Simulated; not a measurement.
# A AgCl/BaO heterostructure: alignment and tunnelling, part 4 of 5

Wanted: offsets, T(E) and decay with thickness for AgCl/BaO. The lead is AgCl rock salt(001) and the layer set into it BaO rock salt(001), on a common net of side 3.967 Å (+0.0 % and +0.2 % against typed lattice constants near PBE's). Layer spacings come from each crystal relaxed along the normal on that net, and the joins take the mean spacing. The first steps treat the bulk crystals alone. LDA has lattice constants of its own, so the true strain differs.

LDA DFT, plane waves, PAW files (the session's first sound run).

So far. Step 9 (Transmission through the layer, stack AgCl 7 / BaO 6 …): At the listed wavevectors the lead's channels close after -0.41 eV and open again at +0.09 eV (grid energies). At +0.29 eV, 0.2 eV over the upper of these grid energies, the mean transmission is 3.7e-4, and at -0.61 eV it is 0.14. In the worse lead the potential repeats within 3.2 meV, which the program lets pass. Step 11 (Aligning the bands): The valence offset is +0.13 eV.

## Step 13: Relaxation

This step: LDA DFT, plane waves, PAW files.

The stack is relaxed at a fixed cell, since the spacings at the joins were only estimated. The total length stays as laid. The atoms in the middle of the lead are held.

Input file input.yaml:

```yaml
crystal:
  lattice:
    - [3.967, 0.0, 0.0]
    - [0.0, 3.967, 0.0]
    - [1.9835, 1.9835, 33.8480247677]
  atoms:
    - { symbol: Cl, position: [0.0, 0.0, 0.0] }
    - { symbol: Ag, position: [0.5, 0.5, 0.0] }
    - { symbol: Cl, position: [0.4622737841, 0.4622737841, 0.0754524317] }
    - { symbol: Ag, position: [-0.0377262159, -0.0377262159, 0.0754524317] }
    - { symbol: Cl, position: [-0.0754524317, -0.0754524317, 0.1509048635] }
    - { symbol: Ag, position: [0.4245475683, 0.4245475683, 0.1509048635] }
    - { symbol: Cl, position: [0.3868213524, 0.3868213524, 0.2263572952] }
    - { symbol: Ag, position: [-0.1131786476, -0.1131786476, 0.2263572952] }
    - { symbol: Cl, position: [-0.1509048635, -0.1509048635, 0.301809727] }
    - { symbol: Ag, position: [0.3490951365, 0.3490951365, 0.301809727] }
    - { symbol: Cl, position: [0.3113689206, 0.3113689206, 0.3772621587] }
    - { symbol: Ag, position: [-0.1886310794, -0.1886310794, 0.3772621587] }
    - { symbol: Cl, position: [-0.2263572952, -0.2263572952, 0.4527145905] }
    - { symbol: Ag, position: [0.2736427048, 0.2736427048, 0.4527145905] }
    - { symbol: O, position: [0.2351198894, 0.2351198894, 0.5297602212] }
    - { symbol: Ba, position: [-0.2648801106, -0.2648801106, 0.5297602212] }
    - { symbol: O, position: [-0.3041995254, -0.3041995254, 0.6083990508] }
    - { symbol: Ba, position: [0.1958004746, 0.1958004746, 0.6083990508] }
    - { symbol: O, position: [0.1564810598, 0.1564810598, 0.6870378804] }
    - { symbol: Ba, position: [-0.3435189402, -0.3435189402, 0.6870378804] }
    - { symbol: O, position: [-0.382838355, -0.382838355, 0.7656767101] }
    - { symbol: Ba, position: [0.117161645, 0.117161645, 0.7656767101] }
    - { symbol: O, position: [0.0778422302, 0.0778422302, 0.8443155397] }
    - { symbol: Ba, position: [-0.4221577698, -0.4221577698, 0.8443155397] }
    - { symbol: O, position: [-0.4614771847, -0.4614771847, 0.9229543693] }
    - { symbol: Ba, position: [0.0385228153, 0.0385228153, 0.9229543693] }
kpoints:
  mp_grid: { grid: [6, 6, 1] }
scf:
  occupations: { method: fixed }
  max_iter: 120
hamiltonian:
  xc: lda
relax:
  f_tol: 0.03
  max_steps: 40
  constraints: [{ sites: [2, 3, 4, 5, 6, 7, 8, 9, 10, 11] }]
output:
  forces: true
```

On the command line:

```console
dft run input.yaml --threads 8 --pin off --max-ram 20480MiB --backend cpu --events-out ev --progress --plain --runs-dir out
```

Numbers of over 12 decimals in the logs are rounded to 6 here.

What it wrote:

```text
[...]
Crystal: 26 atoms, lattice volume = 532.669 Å³
Basis set: ecut = 420 eV, 10429 PW (Γ)
Bands: 167, of which v1, the nominal top of the filled ones, is band 139 counted from 1 (138 counted from 0)
Symmetry: 4 space group operations
k-points: 13 of 36
[...]
SCF iter   1: F=—  HF=-97544.896957 eV  |F-HF|=—  |Δ(HF+E_count)|=         —  Δρ=1.39e-2  dr2=1.09e0  ethr=1.77e-3  ⟨swp⟩=4.8  Hψ=7061  notcnv=0  defer=299
[...]
SCF iter   7: F=-97544.633790 eV  HF=-97544.633794 eV  |F-HF|=3.45e-6  |Δ(HF+E_count)|=   4.31e-6  Δρ=5.17e-5  dr2=1.54e-5  ethr=8.09e-9  ⟨swp⟩=4.9  Hψ=8509  notcnv=0
SCF 1 converged in 7 iterations: F = -97544.633790 eV  dr2 = 1.54e-5
[...]
relax step   1: F+E_penalty+E_count = -97544.63379030 eV  Δ(F+E_penalty+E_count) = +0.000e0 eV  max|allowed force component| = 2.791e0 eV/Å  Δτ_max = 0.0000 Å  (7 SCF iters, dr2 threshold 2.25e-5 eV, accepted)
[...]
SCF iter   7: F=-97545.063150 eV  HF=-97545.063153 eV  |F-HF|=3.70e-6  |Δ(HF+E_count)|=   9.89e-6  Δρ=5.10e-5  dr2=1.51e-5  ethr=3.60e-8  ⟨swp⟩=3.8  Hψ=7796  notcnv=0
SCF 2 converged in 7 iterations: F = -97545.063150 eV  dr2 = 1.51e-5
relax step   2: F+E_penalty+E_count = -97545.06314965 eV  Δ(F+E_penalty+E_count) = -4.294e-1 eV  max|allowed force component| = 1.704e0 eV/Å  Δτ_max = 0.1947 Å  (7 SCF iters, dr2 threshold 1.00e-4 eV, accepted)
SCF iter   1: F=—  HF=-97545.735109 eV  |F-HF|=—  |Δ(HF+E_count)|=         —  Δρ=1.23e-2  dr2=1.60e0  ethr=2.63e-3  ⟨swp⟩=4.3  Hψ=5480  notcnv=0  defer=300
[...]
SCF iter   7: F=-97545.337739 eV  HF=-97545.337742 eV  |F-HF|=3.41e-6  |Δ(HF+E_count)|=   2.22e-6  Δρ=5.19e-5  dr2=1.62e-5  ethr=3.60e-8  ⟨swp⟩=4.2  Hψ=7659  notcnv=0
SCF 3 converged in 7 iterations: F = -97545.337739 eV  dr2 = 1.62e-5
relax step   3: F+E_penalty+E_count = -97545.33773893 eV  Δ(F+E_penalty+E_count) = -2.746e-1 eV  max|allowed force component| = 1.147e0 eV/Å  Δτ_max = 0.1946 Å  (7 SCF iters, dr2 threshold 1.00e-4 eV, accepted)
[...]
relax step   4: F+E_penalty+E_count = -97545.51551465 eV  Δ(F+E_penalty+E_count) = -1.778e-1 eV  max|allowed force component| = 3.718e-1 eV/Å  Δτ_max = 0.1396 Å  (6 SCF iters, dr2 threshold 1.00e-4 eV, accepted)
[...]
relax step   5: F+E_penalty+E_count = -97545.55299064 eV  Δ(F+E_penalty+E_count) = -3.748e-2 eV  max|allowed force component| = 1.803e-1 eV/Å  Δτ_max = 0.0421 Å  (6 SCF iters, dr2 threshold 1.45e-5 eV, accepted)
[...]
relax step   6: F+E_penalty+E_count = -97545.57137589 eV  Δ(F+E_penalty+E_count) = -1.839e-2 eV  max|allowed force component| = 2.190e-2 eV/Å  Δτ_max = 0.0439 Å  (6 SCF iters, dr2 threshold 3.41e-6 eV, accepted)
[...]
SCF iter   4: F=-97545.571377 eV  HF=-97545.571377 eV  |F-HF|=6.98e-9  |Δ(HF+E_count)|=   2.41e-8  Δρ=1.69e-6  dr2=1.84e-8  ethr=3.60e-11  ⟨swp⟩=4.1  Hψ=8732  notcnv=0
SCF 7 converged in 4 iterations: F = -97545.571377 eV  dr2 = 1.84e-8
relax step   7: F+E_penalty+E_count = -97545.57137677 eV  Δ(F+E_penalty+E_count) = -8.798e-7 eV  max|allowed force component| = 2.189e-2 eV/Å  Δτ_max = 0.0000 Å  (4 SCF iters, accepted)
SCF converged after 4 iterations
Free energy (F): -97545.571377 eV
[...]
Internal energy: -97545.571377 eV  (E = F + TS)
E sigma→0 (E₀):  -97545.571377 eV
Fermi energy:    9.542857 eV
[...]
--- Forces (eV/Å), atoms counted from 1 ---
  atom   1  Cl     0.00005110     0.00005110    -0.00752880
  atom   2  Ag     0.00019110     0.00019110    -0.01809965
  atom   3  Cl    -0.00021851    -0.00021851    -0.34082510
  atom   4  Ag     0.00012517     0.00012517     0.56045116
  atom   5  Cl     0.00000137     0.00000137     0.00326002
  atom   6  Ag     0.00000373     0.00000373    -0.05523689
  atom   7  Cl     0.00000000     0.00000000     0.00000000
  atom   8  Ag    -0.00000000    -0.00000000     0.00000000
  atom   9  Cl    -0.00000137    -0.00000137    -0.00326002
  atom  10  Ag    -0.00000373    -0.00000373     0.05523689
  atom  11  Cl     0.00021851     0.00021851     0.34082510
  atom  12  Ag    -0.00012517    -0.00012517    -0.56045116
  atom  13  Cl    -0.00005110    -0.00005110     0.00752880
  atom  14  Ag    -0.00019110    -0.00019110     0.01809965
  atom  15  O      0.00016515     0.00016515    -0.01395229
  atom  16  Ba    -0.00002544    -0.00002544     0.00950916
  atom  17  O     -0.00000810    -0.00000810    -0.01773787
  atom  18  Ba    -0.00002090    -0.00002090     0.01159272
  atom  19  O      0.00002332     0.00002332    -0.02189424
  atom  20  Ba    -0.00000448    -0.00000448    -0.01241674
  atom  21  O     -0.00002332    -0.00002332     0.02189424
  atom  22  Ba     0.00000448     0.00000448     0.01241674
  atom  23  O      0.00000810     0.00000810     0.01773787
  atom  24  Ba     0.00002090     0.00002090    -0.01159272
  atom  25  O     -0.00016515    -0.00016515     0.01395229
  atom  26  Ba     0.00002544     0.00002544    -0.00950916
  max |Σ_I F_I| component: 9.37e-17 eV/Å
--- Relaxed structure (7 steps of the walk, 7 accepted, 0 SCFs on fresh bases) ---
  F+E_penalty+E_count = -97545.57137677 eV   max|allowed force component| = 2.189e-2 eV/Å
  atoms:
    - { symbol: Cl, position: [-0.00223945, -0.00223945, 0.00430431] }
    - { symbol: Ag, position: [0.506490, 0.506490, -0.013123] }
    - { symbol: Cl, position: [0.462274, 0.462274, 0.075452] }
    - { symbol: Ag, position: [-0.037726, -0.037726, 0.075452] }
    - { symbol: Cl, position: [-0.075452, -0.075452, 0.150905] }
    - { symbol: Ag, position: [0.424548, 0.424548, 0.150905] }
    - { symbol: Cl, position: [0.386821, 0.386821, 0.226357] }
    - { symbol: Ag, position: [-0.113179, -0.113179, 0.226357] }
    - { symbol: Cl, position: [-0.150905, -0.150905, 0.301810] }
    - { symbol: Ag, position: [0.349095, 0.349095, 0.301810] }
    - { symbol: Cl, position: [0.311369, 0.311369, 0.377262] }
    - { symbol: Ag, position: [-0.188631, -0.188631, 0.377262] }
    - { symbol: Cl, position: [-0.224118, -0.224118, 0.448410] }
    - { symbol: Ag, position: [0.267152, 0.267152, 0.465837] }
    - { symbol: O, position: [0.233504, 0.233504, 0.533029] }
    - { symbol: Ba, position: [-0.266038, -0.266038, 0.532102] }
    - { symbol: O, position: [-0.304856, -0.304856, 0.609724] }
    - { symbol: Ba, position: [0.195243, 0.195243, 0.609534] }
    - { symbol: O, position: [0.156290, 0.156290, 0.687436] }
    - { symbol: Ba, position: [-0.343728, -0.343728, 0.687464] }
    - { symbol: O, position: [-0.382648, -0.382648, 0.765278] }
    - { symbol: Ba, position: [0.117371, 0.117371, 0.765251] }
    - { symbol: O, position: [0.078499, 0.078499, 0.842991] }
    - { symbol: Ba, position: [-0.421600, -0.421600, 0.843180] }
    - { symbol: O, position: [-0.459861, -0.459861, 0.919686] }
    - { symbol: Ba, position: [0.039680, 0.039680, 0.920612] }
```

Run time: 52 s. Hardware: 8 threads of Arm Neoverse V2, shared host; peak memory 3.7 GiB.

Step by step:

```tsv
step	energy less that of the first step (eV)	largest force component (eV/Å)
1	0.0000	2.7910
2	-0.4294	1.7038
3	-0.7039	1.1473
4	-0.8817	0.3718
5	-0.9192	0.1803
6	-0.9376	0.0219
7	-0.9376	0.0219
```

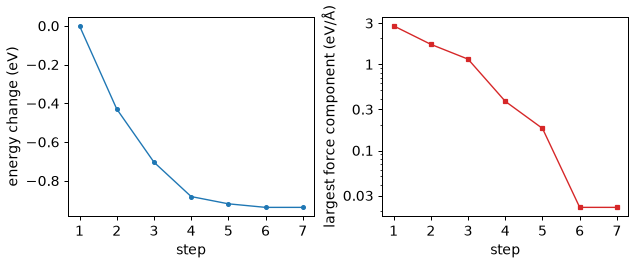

Energy and largest force along the relaxation.

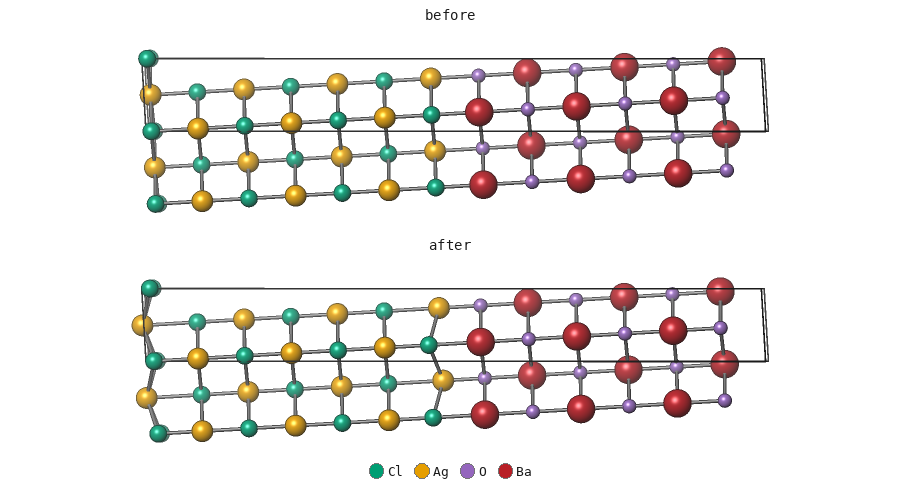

The structure before and after the relaxation, drawn at the same scale.

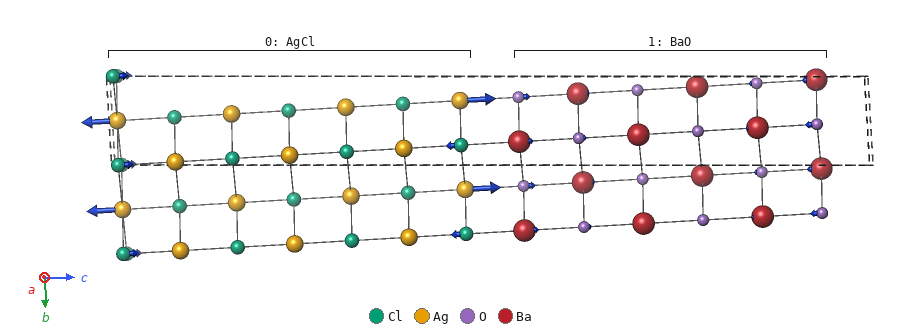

Displacements in the relaxation, exaggerated; the longest in the cell stands for 0.44 Å. 1×2×1 cells are drawn. Some periodic images of atoms are drawn too.

The atoms that moved most (Å):

```tsv
atom	dx	dy	dz	length
Ag2	0.000	0.000	-0.444	0.444
Ag14	0.000	0.000	0.444	0.444
Cl13	0.000	0.000	-0.146	0.146
Cl1	0.000	0.000	0.146	0.146
O25	0.000	0.000	-0.111	0.111
O15	0.000	0.000	0.111	0.111
Ba26	0.000	0.000	-0.079	0.079
Ba16	0.000	0.000	0.079	0.079
```

Final coordinates:

```cif
data_structure
_symmetry_space_group_name_H-M 'P 1'
_symmetry_Int_Tables_number 1
_cell_length_a 3.9670
_cell_length_b 3.9670
_cell_length_c 33.9641
_cell_angle_alpha 86.652
_cell_angle_beta 86.652
_cell_angle_gamma 90.000
_cell_volume 532.67
loop_
_atom_site_label
_atom_site_type_symbol
_atom_site_fract_x
_atom_site_fract_y
_atom_site_fract_z
_atom_site_occupancy
Cl1 Cl 0.99776 0.99776 0.00430 1
Ag2 Ag 0.50649 0.50649 0.98688 1
Cl3 Cl 0.46227 0.46227 0.07545 1
Ag4 Ag 0.96227 0.96227 0.07545 1
Cl5 Cl 0.92455 0.92455 0.15090 1
Ag6 Ag 0.42455 0.42455 0.15090 1
Cl7 Cl 0.38682 0.38682 0.22636 1
Ag8 Ag 0.88682 0.88682 0.22636 1
Cl9 Cl 0.84910 0.84910 0.30181 1
Ag10 Ag 0.34910 0.34910 0.30181 1
Cl11 Cl 0.31137 0.31137 0.37726 1
Ag12 Ag 0.81137 0.81137 0.37726 1
Cl13 Cl 0.77588 0.77588 0.44841 1
Ag14 Ag 0.26715 0.26715 0.46584 1
O15 O 0.23350 0.23350 0.53303 1
Ba16 Ba 0.73396 0.73396 0.53210 1
O17 O 0.69514 0.69514 0.60972 1
Ba18 Ba 0.19524 0.19524 0.60953 1
O19 O 0.15629 0.15629 0.68744 1
Ba20 Ba 0.65627 0.65627 0.68746 1
O21 O 0.61735 0.61735 0.76528 1
Ba22 Ba 0.11737 0.11737 0.76525 1
O23 O 0.07850 0.07850 0.84299 1
Ba24 Ba 0.57840 0.57840 0.84318 1
O25 O 0.54014 0.54014 0.91969 1
Ba26 Ba 0.03968 0.03968 0.92061 1
```

Numbers from this step:

* free energy: -97545.5714 eV
* Fermi energy: 9.543 eV

The largest force component on a free atom ends at 0.022 eV/Å.

## Step 14: T(E) with relaxed joins, stack AgCl 7 / BaO 6, barrier thickness 15.92 Å

This step: LDA DFT, plane waves, PAW files; ballistic transmission by layer matching, the first crystal as both leads.

T(E) again on the relaxed positions.

Input file input.yaml:

```yaml
crystal:
  lattice:
    - [3.967, 0.0, 0.0]
    - [0.0, 3.967, 0.0]
    - [1.9835, 1.9835, 33.8480247677]
  atoms:
    - { symbol: Cl, position: [-0.0022394468, -0.0022394468, 0.0043043103] }
    - { symbol: Ag, position: [0.5064904736, 0.5064904736, -0.0131228493] }
    - { symbol: Cl, position: [0.4622737841, 0.4622737841, 0.0754524317] }
    - { symbol: Ag, position: [-0.0377262159, -0.0377262159, 0.0754524317] }
    - { symbol: Cl, position: [-0.0754524317, -0.0754524317, 0.1509048635] }
    - { symbol: Ag, position: [0.4245475683, 0.4245475683, 0.1509048635] }
    - { symbol: Cl, position: [0.3868213524, 0.3868213524, 0.2263572952] }
    - { symbol: Ag, position: [-0.1131786476, -0.1131786476, 0.2263572952] }
    - { symbol: Cl, position: [-0.1509048635, -0.1509048635, 0.301809727] }
    - { symbol: Ag, position: [0.3490951365, 0.3490951365, 0.301809727] }
    - { symbol: Cl, position: [0.3113689206, 0.3113689206, 0.3772621587] }
    - { symbol: Ag, position: [-0.1886310794, -0.1886310794, 0.3772621587] }
    - { symbol: Cl, position: [-0.2241178485, -0.2241178485, 0.4484102801] }
    - { symbol: Ag, position: [0.2671522311, 0.2671522311, 0.4658374398] }
    - { symbol: O, position: [0.2335041849, 0.2335041849, 0.5330290246] }
    - { symbol: Ba, position: [-0.2660376089, -0.2660376089, 0.5321021991] }
    - { symbol: O, position: [-0.3048563154, -0.3048563154, 0.6097237814] }
    - { symbol: Ba, position: [0.1952428846, 0.1952428846, 0.6095342035] }
    - { symbol: O, position: [0.1562902629, 0.1562902629, 0.6874363771] }
    - { symbol: Ba, position: [-0.3437280246, -0.3437280246, 0.6874638182] }
    - { symbol: O, position: [-0.3826475581, -0.3826475581, 0.7652782134] }
    - { symbol: Ba, position: [0.1173707294, 0.1173707294, 0.7652507723] }
    - { symbol: O, position: [0.0784990202, 0.0784990202, 0.8429908091] }
    - { symbol: Ba, position: [-0.4216001798, -0.4216001798, 0.843180387] }
    - { symbol: O, position: [-0.4598614802, -0.4598614802, 0.9196855659] }
    - { symbol: Ba, position: [0.0396803136, 0.0396803136, 0.9206123914] }
kpoints:
  mp_grid: { grid: [6, 6, 1] }
scf:
  occupations: { method: fermi_dirac, width: 0.02585 }
  max_iter: 120
hamiltonian:
  xc: lda
output:
  eigenvalues: true
  dos: null
  transmission:
    leads: [[6, 8]]
    kpoints: [[0.0, 0.0], [0.0, 0.5]]
    e_range: [-1.71, 2.19]
    de: 0.05
  write_potential: true
  write_density: true
  volumetric_format: npy
checkpoint:
  write: relaxed.run
  compress: false
  write_wavefunctions: false
```

What it wrote:

```text
[...]
Crystal: 26 atoms, lattice volume = 532.669 Å³
Basis set: ecut = 420 eV, 10429 PW (Γ)
Bands: 167, of which v1, the nominal top of the filled ones, is band 139 counted from 1 (138 counted from 0)
Symmetry: 4 space group operations
[...]
k-points: 13 of 36
[...]
SCF iter   1: F=—  HF=-97545.876350 eV  |F-HF|=—  |Δ(HF+E_count)|=         —  Δρ=1.41e-2  dr2=1.37e0  ethr=1.77e-3  ⟨swp⟩=6.8  Hψ=9110  notcnv=0  defer=94
[...]
SCF iter  10: F=-97545.571471 eV  HF=-97545.571471 eV  |F-HF|=6.68e-8  |Δ(HF+E_count)|=   5.24e-8  Δρ=4.05e-6  dr2=8.99e-8  ethr=3.60e-11  ⟨swp⟩=14.8  Hψ=11948  notcnv=0
SCF 1 converged in 10 iterations: F = -97545.571471 eV  dr2 = 8.99e-8
[...]
transmission: 15 of 100 steps passed
transmission: 26 of 100 steps passed
[...]
transmission: 100 of 100 steps passed
SCF converged after 10 iterations
Free energy (F): -97545.571471 eV
[...]
Internal energy: -97545.571064 eV  (E = F + TS)
E sigma→0 (E₀):  -97545.571267 eV
Entropy (-TS):   -0.000407 eV (-0.016 meV/atom)
Fermi energy:    9.646211 eV
[...]
--- Band table (eV; the first three rows and the last of 13) ---
  k-point 0: bands = [... 135 lower, 7.6992, 7.8695, 7.9201, 7.9351, 9.7376, 10.0494, 10.0495, 10.2678, ... 24 higher]
  k-point 1: bands = [... 135 lower, 8.0415, 8.3578, 8.5261, 8.6041, 10.3761, 10.6573, 10.6714, 10.7594, ... 24 higher]
  k-point 2: bands = [... 135 lower, 8.7955, 8.8115, 9.1883, 9.2897, 11.7609, 11.7631, 11.9412, 12.1148, ... 24 higher]
  k-point 12: bands = [... 135 lower, 7.7734, 7.9064, 8.0758, 8.1024, 10.1904, 10.1904, 10.9935, 10.9935, ... 24 higher]
--- Transmission ---
  basis      : 137 plane waves across, 50 finite elements along
  points     : 2, as listed
[...]
channels       : 1.000000e0 a spin
[...]
slowest decay  : 0.1642 /Å at (0.0000, 0.0000)
  junction   : crystal 0 to crystal 0, 8.24 to 39.53 Å
    transmission   : 3.601408e-6 a spin
[...]
```

Run time: 21 s. Hardware: 8 threads; peak memory 3.7 GiB.

This step gave:

```yaml
free_energy: -97545.5715 eV
fermi_energy: 9.646 eV
potential_step_in_the_lower_lead: 15.2 meV
```

One spin. The transmission, mean over the listed wavevectors by energy, zero at the Fermi level:

```tsv
energy (eV)	transmission, mean over the listed wavevectors
-1.610	0.00434
-1.410	9.5e-4
-1.210	3.2e-4
-1.010	1.4e-4
-0.810	7.0e-5
-0.610	3.8e-5
-0.410	2.1e-5
-0.210	1.1e-5
-0.010	3.6e-6
0.190	0
0.390	0
0.590	0.00261
0.790	9.3e-4
0.990	4.8e-4
1.190	3.3e-4
1.390	3.1e-4
1.590	4.1e-4
1.790	0.00281
1.940	0.310
1.990	0.0691
```

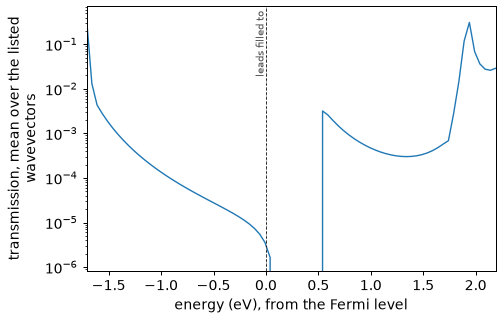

Transmission, mean over the listed wavevectors against energy.

At the listed wavevectors the lead's channels close after +0.04 eV and open again at +0.54 eV (grid energies). At +0.74 eV, 0.2 eV over the upper of these grid energies, the mean transmission is 0.0012, and at -0.16 eV it is 9.3e-6. In the worse lead the potential repeats within 15 meV, which the program lets pass.

## Step 15: Band offsets on the relaxed joins

This step: Band offsets by the line-up of averaged potentials, LDA DFT, plane waves, PAW files.

The spacings at the joins set the interface dipole, so the alignment is repeated on the relaxed stack.

Input file align.yaml:

```yaml
offset:
  left: { bulk: { run: AgCl.run }, window: [5.773, 10.881], period: 2.5539 }
  right: { bulk: { run: BaO.run }, window: [22.571, 27.877], period: 2.6618 }
  interface: { run: relaxed.run, axis: 3 }
```

On the command line:

```console
dft align-bands align.yaml -- --threads 8 --pin off
```

What it wrote:

```text
valence offset -1.636 eV, conduction offset -0.554 eV (right less left)
[...]
line-up -2.6320 eV
  of the cell's run: the potential's macroscopic average varies by 0.1269 eV from 22.571 to 27.877 Å, more than 0.03 eV: the crystal is too thin there to have an interior, or the window reaches out of it, or the period is not the layers'
```

The job ended after 0.06 s (8 threads).

Numbers from this step:

```
valence-band offset                            : -1.636 eV
conduction-band offset                         : -0.5536 eV
line-up of the mean potentials                 : -2.632 eV
climb of the potential across the left window  : 0.009225 eV
climb of the potential across the right window : 7.05e-4 eV
```

The valence offset is -1.64 eV. The program warns that the averaged potential varies by up to 0.13 eV inside a window, over its limit of 0.03 eV, so these middles are not quite bulk-like. By hand: the valence edge lies +2.813 eV from the mean potential in the first crystal and +3.809 eV in the second, and the means differ by -2.632 eV across the join, so the offset is (+3.809) − (+2.813) + (-2.632) = -1.636 eV.

[end of part 4 of 5]

[Logs are printed without paths, hosts, clocks, repeated set-up lines and the standing remarks that a program may print on its own settings, such as how far it seeks lower states.]

[Hosts, paths, dates, database ids (printed as entryN), source tags and the programs' standing remarks are cut or masked in the printed files.]
